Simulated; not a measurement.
# Stack of Ga2Se2 under silicene, upper layer turned by 180° in a perpendicular field, part 3 of 4

Wanted: the out-of-plane response of the stack of Ga2Se2 under silicene, upper layer turned by 180°. A positive field points along +c.

Plane-wave DFT, PBE-D3(BJ), built-in PAW (the session's first sound run).

So far. Step 8 (Atoms held, field 0.35 V/Å): The dipole is 0.248 e·Å, 0.246 e·Å from its value without field, and the gap 0.167 eV.

### Step 9. Response, atoms held

This step: plane-wave DFT, PBE-D3(BJ), built-in PAW; response to a field along the normal, atoms held.

The dipoles give the slope, and the difference of two potentials shows where the field is screened.

This step gave:

```
equivalent conductor thickness p/(ε₀AE) : 10.16 Å
distance between the outer atoms        : 8.307 Å
```

Dipole of the cell against applied field:

| applied field (V/Å) | dipole of the cell (e·Å) |
| --- | --- |
| -0.200 | -0.139 |
| -0.100 | -0.0684 |
| 0.000 | 0.00182 |
| 0.100 | 0.0721 |
| 0.200 | 0.142 |
| 0.350 | 0.248 |

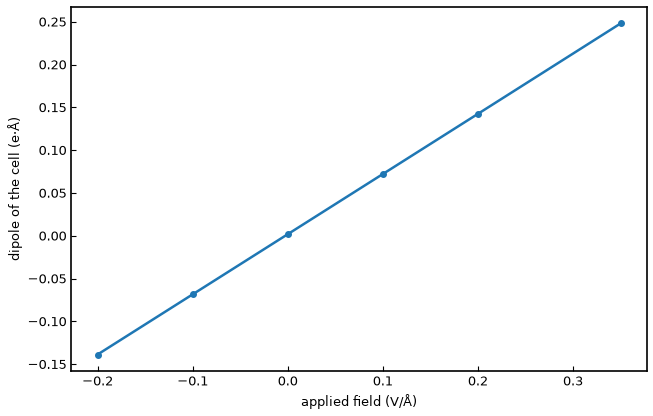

Dipole of the cell, plotted against applied field.

Local field over the applied field, running mean. From the potentials at -0.1 and 0.1 V/Å; running mean over 2.5 Å. Table of local field over applied field by z:

| z (Å) | local field over applied field |
| --- | --- |
| 5 | 0.995 |
| 6 | 0.962 |
| 7 | 0.794 |
| 8 | 0.456 |
| 9 | 0.148 |
| 10 | 0.0688 |
| 11 | 0.0934 |
| 12 | 0.0796 |
| 13 | 0.0581 |
| 14 | 0.105 |
| 15 | 0.162 |
| 16 | 0.125 |
| 17 | 0.0522 |
| 18 | 0.255 |
| 19 | 0.608 |
| 20 | 0.900 |
| 21 | 0.984 |
| 22 | 0.998 |

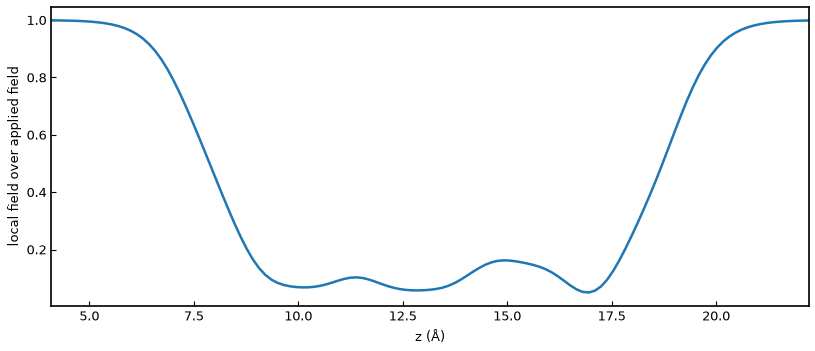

Local field over applied field against z.

The induced electron density oscillates, so the rows of the table below give means over windows of 1 Å about each position, cut where the curve ends. Its maxima inside the range that stand out by 2 % of the span (Å: e/Å³ per V/Å): 8.0: 0.00348, 11.0: 6.5e-4, 12.6: 0.00115, 15.8: 0.00190, 17.4: 7.6e-4. Its minima: 10.2: -0.00133, 11.8: -5.3e-4, 14.6: -0.00133, 16.7: -6.7e-4, 18.4: -0.00390.

Electrons, planar mean, per unit field. Induced electron density against z; means over each step:

| z (Å) | induced electron density (e/Å³ per V/Å) |
| --- | --- |
| 5 | 2.6e-5 |
| 6 | 2.1e-4 |
| 7 | 0.00131 |
| 8 | 0.00299 |
| 9 | 9.6e-4 |
| 10 | -6.8e-4 |
| 11 | 2.6e-4 |
| 12 | 8.4e-6 |
| 13 | 3.7e-4 |
| 14 | -8.6e-4 |
| 15 | -3.7e-4 |
| 16 | 0.00124 |
| 17 | 2.0e-5 |
| 18 | -0.00225 |
| 19 | -0.00256 |
| 20 | -5.9e-4 |
| 21 | -8.6e-5 |
| 22 | -1.2e-5 |

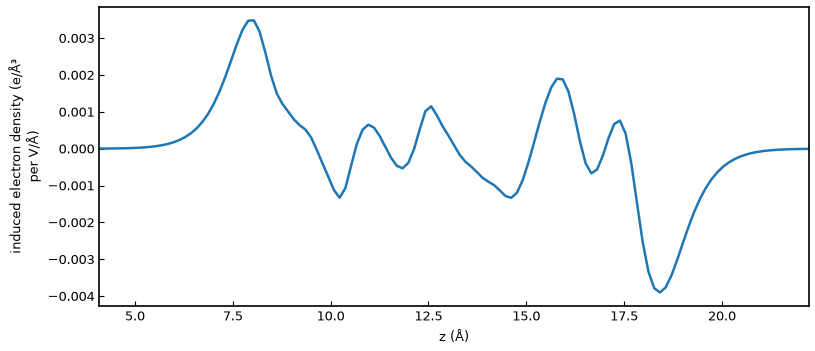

Induced electron density, plotted against z.

The smaller of the gaps on the path and on the k-mesh, counted as 0 under 0.03 eV. Gap against applied field:

```csv
applied field (V/Å),gap (eV)
-0.200,0.122
-0.100,0.130
0.000,0.138
0.100,0.146
0.200,0.154
0.350,0.167
```

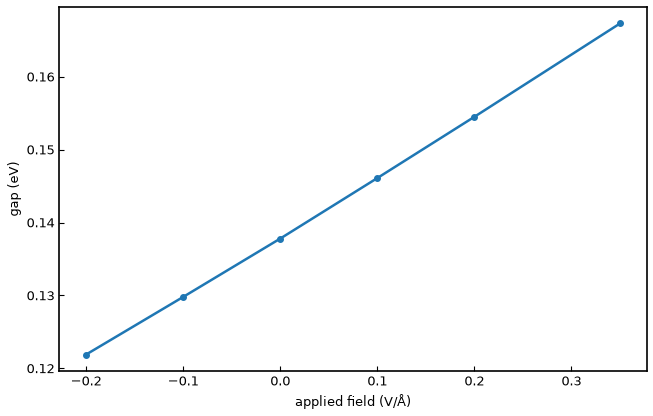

Gap, plotted against applied field.

By hand: between -0.1 and 0.1 V/Å the dipole changes by 0.1405 e·Å, a slope of 0.7026 e·Å²/V. A perfect conductor of thickness t has p = ε₀AEt, so t = 180.95 × 0.7026 / 12.520 = 10.16 Å (e/ε₀ = 180.95 V·Å, A in Å²).

The induced dipole is that of a conductor 10.16 Å thick.

### Step 10. With spin-orbit coupling

This step: plane-wave DFT, PBE, fully relativistic PAW with spin-orbit coupling.

Heavy atoms split their bands by spin-orbit coupling, so this run uses fully relativistic files and two-component states.

input.yaml

```yaml
crystal:
  lattice:
    - [3.8021811385, 0.0, 0.0]
    - [-1.9010905693, 3.2927854558, 0.0]
    - [0.0, 0.0, 26.3073898523]
  atoms:
    - { symbol: Se, position: [0.3333333333, 0.6666666667, 0.3421091963] }
    - { symbol: Ga, position: [0.0, 0.0, 0.3864531303] }
    - { symbol: Ga, position: [0.0, 0.0, 0.479490601] }
    - { symbol: Se, position: [0.3333333333, 0.6666666667, 0.5240333748] }
    - { symbol: Si, position: [0.6666666667, 0.3333333333, 0.63689718] }
    - { symbol: Si, position: [0.0, 0.0, 0.6578908037] }
kpoints:
  mp_grid: { grid: [12, 12, 1] }
  band_path: { path: [[0, 0, 0], [0.12, 0, 0]], npoints: 24 }
hamiltonian:
  xc: pbe
  pseudopotentials: { kind: paw_fr }
magnetization:
  noncollinear: true
  spin_orbit: true
scf:
  occupations: { method: fermi_dirac, width: 0.02585 }
  convergence: { dr2_threshold: 1.0e-09 }
efield:
  axis: 3
  dipole_correction: true
  ramp_position: 0.97
  ramp_width: 0.06
  amplitude: 0
output:
  write_potential: true
  write_density: true
  volumetric_format: npy
```

Started as:

```
$ dft run input.yaml --threads 4 --pin off --max-ram 6144MiB --backend cpu --events-out ev --progress --plain --runs-dir out
```

Numbers of over 12 decimals in the logs are rounded to 6 here.

The program printed:

```text
[...]
non-collinear run that drives no moment, with spin-orbit: no starting moment large enough to seed its density (crystal.atoms[].spin), no starting occupations that ask for one, no magnetisation constraint and no magnetic field, so the semilocal B_xc is pinned to zero
Crystal: 6 atoms, lattice volume = 329.362 Å³
Basis set: ecut = 420 eV, 6459 PW (Γ)
Bands: 80, of which v1, the nominal top of the filled ones, is band 66 counted from 1 (65 counted from 0)
Symmetry: 6 space group operations + 6 with time reversal
[...]
k-points: 19 of 144 (time reversal used)
Projection manifold: j_resolved (fully-relativistic pseudo-atomic orbitals)
[...]
SCF iter   1: F=—  HF=-19777.931970 eV  |F-HF|=—  |Δ(HF+E_count)|=         —  Δρ=2.40e-2  dr2=2.19e0  dr2_m=0.00e0 (ungated)  ethr=3.10e-3  |M|=0.00e0 ∫|m|=0.00e0 μB  |m|>n=0.0e0 m-floor=0.0e0 τ_xc=0.0e0  β_m=1.00  p=-0.000 e·Å  D=-8.10e-7 V/Å  ΔV_dip=0.00 eV  dr2_dipole=1.07e-2  V_vac-E_F(+/−)=6.07/6.07 eV  ⟨swp⟩=9.0  Hψ=8198  notcnv=0  defer=6
[...]
spin=Noncollinear: LDOS preconditioning applied to the charge; magnetization (m_x, m_y, m_z) channels mix plain (no charge-response kernel on spin).
SCF iter   2: F=—  HF=-19777.931748 eV  |F-HF|=—  |Δ(HF+E_count)|=   2.22e-4  Δρ=1.52e-2  dr2=2.13e0  dr2_m=0.00e0 (ungated)  ethr=3.10e-3  |M|=0.00e0 ∫|m|=0.00e0 μB  |m|>n=0.0e0 m-floor=0.0e0 τ_xc=0.0e0  β_m=0.46  p=0.009 e·Å  D=4.69e-3 V/Å  ΔV_dip=-0.12 eV  dr2_dipole=8.49e-3  V_vac-E_F(+/−)=4.29/4.42 eV  ⟨swp⟩=3.0  Hψ=2844  notcnv=0  defer=154
[...]
spin=Noncollinear: Resta preconditioning applied to the charge; magnetization (m_x, m_y, m_z) channels mix plain (no charge-response kernel on spin).
SCF iter   3: F=—  HF=-19777.369667 eV  |F-HF|=—  |Δ(HF+E_count)|=   5.62e-1  Δρ=5.10e-3  dr2=1.08e-1  dr2_m=0.00e0 (ungated)  ethr=3.10e-3  |M|=0.00e0 ∫|m|=0.00e0 μB  |m|>n=0.0e0 m-floor=0.0e0 τ_xc=0.0e0  β_m=0.47  p=0.007 e·Å  D=3.69e-3 V/Å  ΔV_dip=-0.10 eV  dr2_dipole=3.60e-3  V_vac-E_F(+/−)=4.93/5.03 eV  ⟨swp⟩=3.1  Hψ=2751  notcnv=0  defer=134
[...]
SCF iter  13: F=-19777.355883 eV  HF=-19777.355883 eV  |F-HF|=3.46e-10  |Δ(HF+E_count)|=  7.02e-10  Δρ=3.08e-7  dr2=4.00e-10  dr2_m=0.00e0 (ungated)  ethr=1.52e-12  |M|=0.00e0 ∫|m|=0.00e0 μB  |m|>n=0.0e0 m-floor=0.0e0 τ_xc=0.0e0  p=0.002 e·Å  D=9.58e-4 V/Å  ΔV_dip=-0.03 eV  dr2_dipole=1.67e-12  V_vac-E_F(+/−)=4.78/4.81 eV  ⟨swp⟩=11.9  Hψ=6827  notcnv=0
SCF 1 converged in 13 iterations: F = -19777.355883 eV  dr2 = 4.00e-10
[...]
SCF converged after 13 iterations
Magnetization: |M| = 0.0000 μB,  M = (+0.0000, +0.0000, +0.0000) μB
Absolute magnetization: 0.0000 μB (∫|m|)
  site 0: m = (+0.0000, +0.0000, +0.0000) μB, |m| = 0.0000 μB  (R = 1.03 Å)
  site 1: m = (+0.0000, +0.0000, +0.0000) μB, |m| = 0.0000 μB  (R = 1.01 Å)
  site 2: m = (+0.0000, +0.0000, +0.0000) μB, |m| = 0.0000 μB  (R = 1.01 Å)
  site 3: m = (+0.0000, +0.0000, +0.0000) μB, |m| = 0.0000 μB  (R = 1.03 Å)
  site 4: m = (+0.0000, +0.0000, +0.0000) μB, |m| = 0.0000 μB  (R = 0.93 Å)
  site 5: m = (+0.0000, +0.0000, +0.0000) μB, |m| = 0.0000 μB  (R = 0.93 Å)
Free energy (F): -19777.355883 eV
[...]
Internal energy: -19777.355537 eV  (E = F + TS)
E sigma→0 (E₀):  -19777.355710 eV
Entropy (-TS):   -0.000346 eV (-0.058 meV/atom)
Fermi energy:    0.227147 eV
Dipole field:    D = 0.000959 V/Å  (p = 0.001746 e·Å, saw-weighted, corrected)
Work function:   Φ+ = 4.7843 eV   Φ− = 4.8096 eV
[...]
--- Band table (eV; the first three rows and the last of 19) ---
  k-point 0: bands = [... 62 lower, -0.5978, -0.5978, -0.5633, -0.5633, 1.1309, 1.1309, 2.0462, 2.0462, ... 10 higher]
  k-point 1: bands = [... 62 lower, -0.7305, -0.7304, -0.5907, -0.5592, 1.5767, 1.5817, 2.4675, 2.4739, ... 10 higher]
  k-point 2: bands = [... 62 lower, -1.0730, -1.0726, -0.6276, -0.6071, 2.1139, 2.1193, 2.4138, 2.4179, ... 10 higher]
  k-point 18: bands = [... 62 lower, -2.1731, -2.1682, 0.1547, 0.1616, 0.2955, 0.2964, 1.9726, 2.0159, ... 10 higher]
```

Wall time 97 s (4 threads of Arm Neoverse V2, shared host); peak memory 2.6 GiB.

This step gave:

| Item | Value |
| --- | --- |
| energy at zero smearing | -19777.3557 eV |
| dipole along the normal | 0.001746 e·Å |
| gap along the path | 1.689 eV |
| smallest direct gap along the path | 1.694 eV |
| step between the vacuum levels | -0.02524 eV |
| gap, the smaller of path and mesh | 0.1340 eV |

Electronic bands along the path, in eV, zero at the Fermi level of the run, which the smearing sets inside the gap:

| point | band 63 | band 64 | band 65 | band 66 | band 67 | band 68 | band 69 | band 70 |
| --- | --- | --- | --- | --- | --- | --- | --- | --- |
| Γ | -0.82 | -0.82 | -0.79 | -0.79 | 0.90 | 0.90 | 1.82 | 1.82 |
| end | -1.10 | -1.10 | -0.82 | -0.79 | 1.64 | 1.65 | 2.39 | 2.39 |

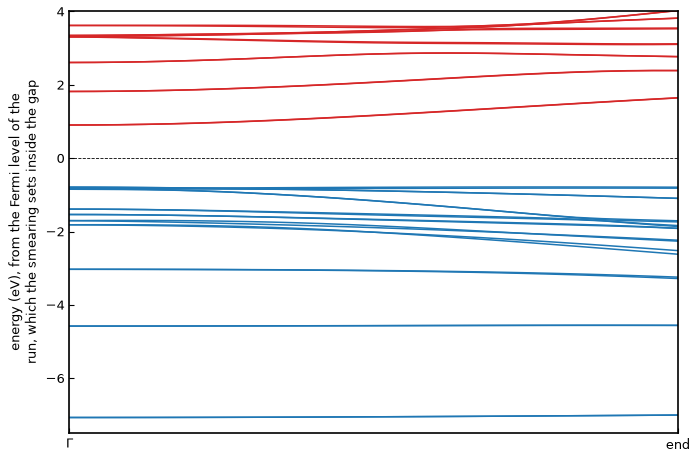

Electronic bands along the path; lines of filled and empty bands in two colours.

The gap is 0.13 eV. The band edges sampled here don't span that gap, so no ionisation energy or affinity is read off.

### Step 11. Spin splitting near the zone centre, field 0

This step: plane-wave DFT, PBE, fully relativistic PAW with spin-orbit coupling; spin splitting near the zone centre.

Levels that meet at the zone centre are followed outwards; a split that grows in proportion to k gives the Rashba parameter as ΔE/2k.

This step gave:

```
largest split over 2k that stays linear in k : 0.5485 eV Å
```

Groups of levels that meet at the zone centre and whose split, tested at two k, grows in proportion to k or stays under 1 meV; groups that fail this test are left out. Spin splitting, by row:

```
level at the first point (eV from the Fermi level)  states  split at k = 0.029 1/A (eV)  split over 2k (eV Å)
                                            -1.816       2                       0.0157                0.2743
                                            -1.704       2                       0.0314                0.5485
                                            -0.825       2                       0.0074                0.1293
                                            0.9038       2                        0.002               0.03494
                                             1.819       2                       0.0012               0.02096
```

### Step 12. With spin-orbit coupling, field -0.2 V/Å

This step: plane-wave DFT, PBE, fully relativistic PAW with spin-orbit coupling.

The same in a field along the normal.

input.yaml, as its differences from that of step 10:

```diff
@@ -29,3 +29,3 @@
   ramp_width: 0.06
-  amplitude: 0
+  amplitude: -0.2
 output:
```

The program printed:

```text
[...]
Crystal: 6 atoms, lattice volume = 329.362 Å³
Basis set: ecut = 420 eV, 6459 PW (Γ)
Bands: 80, of which v1, the nominal top of the filled ones, is band 66 counted from 1 (65 counted from 0)
Symmetry: 6 space group operations + 6 with time reversal
[...]
k-points: 19 of 144 (time reversal used)
[...]
k-point 1: bands = [... 62 lower, -0.8231, -0.8230, -0.5748, -0.5490, 1.5942, 1.5961, 2.4882, 2.4990, ... 10 higher]
  k-point 2: bands = [... 62 lower, -1.1639, -1.1633, -0.6145, -0.5983, 2.1217, 2.1262, 2.4127, 2.4178, ... 10 higher]
  k-point 18: bands = [... 62 lower, -2.1439, -2.1399, 0.0704, 0.0770, 0.1952, 0.1960, 1.9907, 2.0343, ... 10 higher]
[key lines of the parts left out:]
SCF converged after 13 iterations
Magnetization: |M| = 0.0000 μB,  M = (+0.0000, +0.0000, +0.0000) μB
Free energy (F): -19777.369588 eV
Fermi energy:    0.134722 eV
Dipole field:    D = -0.076258 V/Å  (p = -0.138802 e·Å, saw-weighted, corrected)
```

The job ended after 96 s (4 threads; peak memory 2.6 GiB; 6.4 min of CPU time).

Numbers from this step:

- energy at zero smearing: -19777.3694 eV
- dipole along the normal: -0.1388 e·Å
- gap along the path: 1.695 eV
- smallest direct gap along the path: 1.747 eV
- gap, the smaller of path and mesh: 0.1182 eV

The dipole is -0.139 e·Å, and the gap 0.118 eV.

### Step 13. Spin splitting near the zone centre, field -0.2 V/Å

This step: plane-wave DFT, PBE, fully relativistic PAW with spin-orbit coupling; spin splitting near the zone centre.

Numbers from this step:

* largest split over 2k that stays linear in k: 0.5992 eV Å

### Step 14. Varying the input: efield.amplitude = -0.05

This step: plane-wave DFT, PBE-D3(BJ), built-in PAW.

A run with a changed input: it repeats the earlier run at 0.1 V/Å with efield.amplitude from 0.1 to -0.05.

input.yaml, the sections that differ from step 12:

```yaml
kpoints:
  mp_grid: { grid: [12, 12, 1] }
  band_path:
    path: [[0, 0, 0], [0.5, 0, 0], [0.33333333, 0.33333333, 0], [0, 0, 0]]
    npoints: 16
hamiltonian:
  xc: pbe
  dispersion: d3bj
scf:
  occupations: { method: fermi_dirac, width: 0.02585 }
  convergence: { dr2_threshold: 1.0e-10 }
efield:
  axis: 3
  dipole_correction: true
  ramp_position: 0.97
  ramp_width: 0.06
  amplitude: -0.05
# crystal, output: as in step 12
# magnetization: removed
```

The program printed:

```text
[...]
Crystal: 6 atoms, lattice volume = 329.362 Å³
Basis set: ecut = 420 eV, 6459 PW (Γ)
Bands: 40, of which v1, the nominal top of the filled ones, is band 33 counted from 1 (32 counted from 0)
Symmetry: 6 space group operations
[...]
k-points: 19 of 144 (time reversal used)
[...]
SCF iter   1: F=—  HF=-19779.025837 eV  |F-HF|=—  |Δ(HF+E_count)|=         —  Δρ=2.38e-2  dr2=2.15e0  ethr=3.10e-3  p=-0.037 e·Å  D=-2.05e-2 V/Å  ΔV_dip=0.54 eV  dr2_dipole=7.93e-3  V_vac-E_F(+/−)=5.73/6.40 eV  ⟨swp⟩=8.6  Hψ=3602  notcnv=0
[...]
SCF iter  15: F=-19778.455886 eV  HF=-19778.455886 eV  |F-HF|=0.00e0  |Δ(HF+E_count)|=  3.64e-11  Δρ=3.36e-8  dr2=1.97e-11  ethr=1.00e-12  p=-0.033 e·Å  D=-1.83e-2 V/Å  ΔV_dip=0.48 eV  dr2_dipole=9.97e-12  V_vac-E_F(+/−)=4.44/5.17 eV  ⟨swp⟩=2.3  Hψ=1376  notcnv=0
SCF 1 converged in 15 iterations: F = -19778.455886 eV  dr2 = 1.97e-11
[...]
SCF converged after 15 iterations
Free energy (F): -19778.455886 eV
[...]
Internal energy: -19778.455522 eV  (E = F + TS)
E sigma→0 (E₀):  -19778.455704 eV
Entropy (-TS):   -0.000364 eV (-0.061 meV/atom)
Fermi energy:    0.204482 eV
Dipole field:    D = -0.018305 V/Å  (p = -0.033318 e·Å, saw-weighted, corrected)
Work function:   not extracted (applied field tilts the vacuum); planar V_es + V_field profile in the machine report
[...]
--- Band table (eV; the first three rows and the last of 19) ---
  k-point 0: bands = [... 29 lower, -1.2926, -0.6473, -0.6033, -0.6033, 1.1323, 2.0527, 2.8129, 3.4871, ... 3 higher]
  k-point 1: bands = [... 29 lower, -1.3961, -1.2215, -0.7530, -0.5910, 1.5808, 2.4769, 3.0633, 3.3394, ... 3 higher]
  k-point 2: bands = [... 29 lower, -1.8506, -1.6547, -1.0946, -0.6261, 2.1185, 2.4176, 2.7875, 3.4427, ... 3 higher]
  k-point 18: bands = [... 29 lower, -2.8480, -2.3544, -2.1754, 0.1376, 0.2714, 1.9983, 2.5740, 3.6009, ... 3 higher]
```

Wall time 15 s (4 threads); peak memory 0.78 GiB; 57 s of CPU time.

Numbers from this step:

```
energy at zero smearing            : -19778.4557 eV
dipole along the normal            : -0.03332 e·Å
gap along the path                 : 0.1338 eV
smallest direct gap along the path : 0.1338 eV
gap, the smaller of path and mesh  : 0.1338 eV
```

(Continued in part 4 of 4.)

[Logs are printed without paths, hosts, clocks, repeated set-up lines and the standing remarks that a program may print on its own settings, such as how far it seeks lower states.]

[Hosts, paths, dates, database ids (printed as entryN), source tags and the programs' standing remarks are cut or masked in the printed files.]

[Maps of the electrostatic potential energy from the program leave out the sawtooth potential of an applied field or a dipole correction, so their vacuum need not be flat; planar profiles and work functions include it.]
